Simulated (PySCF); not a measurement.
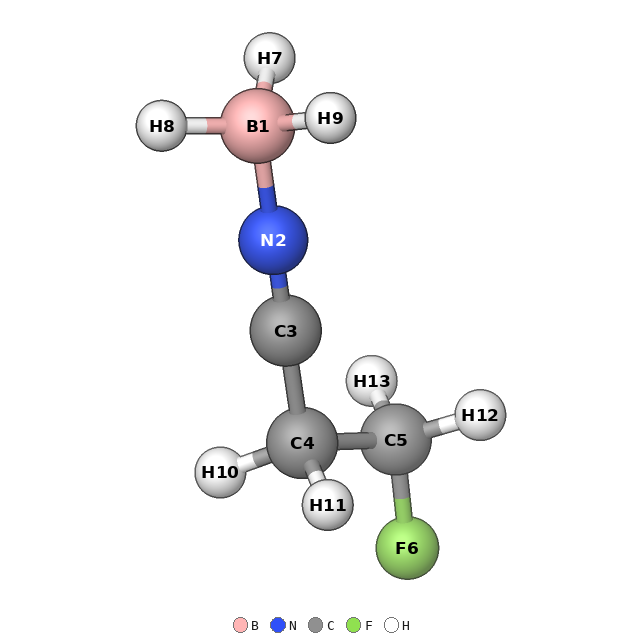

The computed structure is the end point of a GFN2-xTB optimisation. No frequency run is at hand to confirm it as a minimum. Level of theory: B3LYP/pcJ-1 indirect spin-spin coupling, non-relativistic, gas phase (PySCF 2.14.0). Isotopes: 11B, 13C, 19F, 1H, 15N.

Give the spin–spin coupling constants of these pairs, with the number of bonds between them: B1/H9, B1/N2, B1/H8, B1/C3, N2/H9, N2/H7, N2/H8, C4/F6, N2/H10, N2/H11, C3/F6, F6/H10, F6/H11.

```csv
pair,bonds apart,J (Hz)
"B1, H9",1,104.4
"B1, N2",1,−14.6
"B1, H8",1,104.3
"B1, C3",2,4.0
"N2, H9",2,3.7
"N2, H7",2,3.8
"N2, H8",2,3.7
"C4, F6",2,28.6
"N2, H10",3,−2.5
"N2, H11",3,−2.5
"C3, F6",3,20.6
"F6, H10",3,5.9
"F6, H11",3,5.4
```

Density functionals are unreliable for couplings to fluorine, so those rows may be far off.

The geometry is semi-empirical. Around B such bond lengths and angles can be off by a tenth of an ångström or more and by several degrees, and values that hang on the shape move with them.

Run time: the B3LYP/pcJ-1 indirect spin-spin coupling run behind this (13 atoms in its input) took 37 s of wall time on one thread (processor not recorded).
